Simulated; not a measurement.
# Amorphous 93SiO₂-7B₂O₃ (mol %): density of states by PBEsol, PBE, r²SCAN and HSE06

Amorphous 93SiO₂-7B₂O₃ (mol %). The cell has 88 atoms. It was melted and quenched with a classical force field, then relaxed with PBE. The same atoms were then run with PBEsol, PBE, r²SCAN and HSE06, each at the Γ point alone. Each curve has its zero at its own highest filled level.

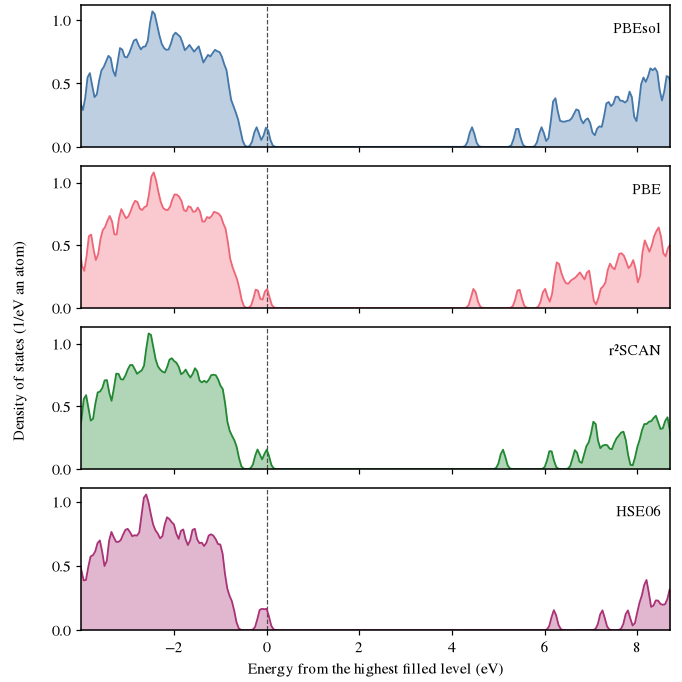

| functional | gap (eV) |
| --- | --- |
| PBEsol | 4.43 |
| PBE | 4.48 |
| r²SCAN | 5.10 |
| HSE06 | 6.21 |

The lone PBEsol peak at 4.4 eV is a single level: the Γ point catches only the bottom of that band here and with the other functionals, and more k-points would fill the empty stretch above it. From PBEsol to HSE06 the gap grows by 1.78 eV, from 4.43 to 6.21 eV.

Values given without a source come from calculations.

Run times and hardware (SCF and DOS, Si13B2O29, 88 atoms, k-mesh 1×1×1), all on 4 threads of Intel Xeon Platinum 8375C at 2.90GHz (Ice Lake), shared host:

| level | cutoff | wall time |
| --- | --- | --- |
| PBE | 420 eV | 9.7 s |
| HSE06 | 420 eV | 2.3 min |
| r2SCAN | 500 eV | 34 s |
| PBEsol | 420 eV | 9.5 s |
